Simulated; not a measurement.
## Electronic structure of SiNiGe (slab) in real space

The calculation's input:

```
crystal:
  lattice:
    - [3.9206517267, 0.0, 0.0]
    - [-1.9603258633, 3.3953839947, 0.0]
    - [0.0, 0.0, 17.5880094219]
  atoms:
    - { symbol: Si, position: [0.3333333333, 0.6666666667, 0.260860073] }
    - { symbol: Ge, position: [0.6666666667, 0.3333333333, 0.2274276698] }
    - { symbol: Ni, position: [0.5555555556, 0.4444444444, 0.4263137028], spin: 2.0 }
basis:
  ecutwfc: 420
kpoints:
  mp_grid: { grid: [9, 9, 1] }
hamiltonian:
  xc: pbe
  pseudopotentials: { kind: paw, paw: { folder: soft_1 } }
  dispersion: d3bj
scf:
  occupations: { method: gaussian, width: 0.1 }
output:
  forces: true
  eigenvalues: true
  populations: true
  write_density: true
  write_potential: true
  elf: true
  volumetric_format: npy
magnetization:
  spin_polarized: true
efield:
  axis: 3
  dipole_correction: true
  ramp_width: 0.04
```

Command:

```sh
dft run input.yaml --threads 1 --pin off --max-ram 3072MiB --backend cpu --events-out ev --progress --plain --runs-dir out
```

A point of a scan over the structure, not its minimum; not relaxed (largest force 1.0 eV/Å); the SCF solution may not be the lowest one; PAW files of the earlier set (soft_1); spin-polarised.

These are results of DFT PBE+D3(BJ), scalar-relativistic, plane waves, PAW, not measurements.

Core electrons are frozen (PAW), and the valence fields are smoothed inside the atomic spheres.

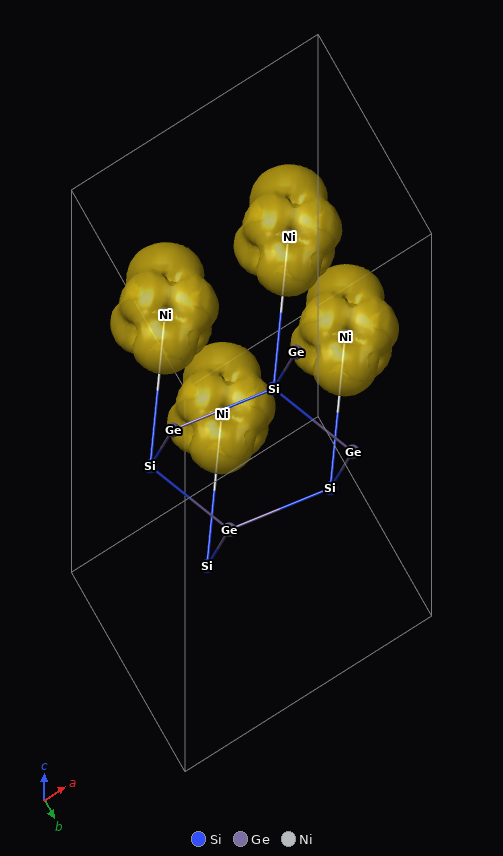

Figure 1. Isosurfaces of the spin density (up minus down) at +0.01 (yellow) and −0.01 e/Å³ (cyan), seen at an oblique angle. Sticks mark near contacts.

Describe the spin distribution.

The spin density sits on Ni: +1.1 μB in one cell of 3 atoms: a single local moment. The cell of the calculation (3 atoms) carries 1.1 μB of net spin moment.

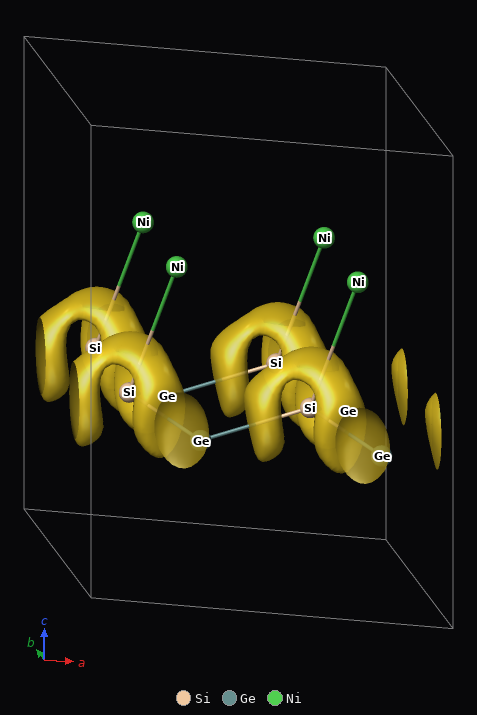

Figure 2. Isosurface of the electron localisation function at 0.75 (yellow), seen slightly off an axis. Core shells and regions of very low density are left out. Sticks mark near contacts.

Identify the bonds, lone pairs and shells in this picture.

The ELF exceeds this value in one region on Si in which the atom's valence shell and bonds are merged, counted in one cell of 3 atoms. Counts are for one cell; the picture repeats the cell along the surface. Profiles from the grid: Si–Ge (2.34 Å): the ELF peaks at about 0.90 between the atoms. Si–Ni (3.28 Å): the ELF peaks at about 0.85 in the valence shell of Si, 1.0 Å from its nucleus, and drops to about 0.10 between the two atoms.

Cost: the PBE+D3(BJ) single point behind this (3 atoms in its input) took 44 s on one thread of Arm Neoverse V2, with a peak memory of 0.55 GiB. The host was shared, so the time is rough. The program was a development build.
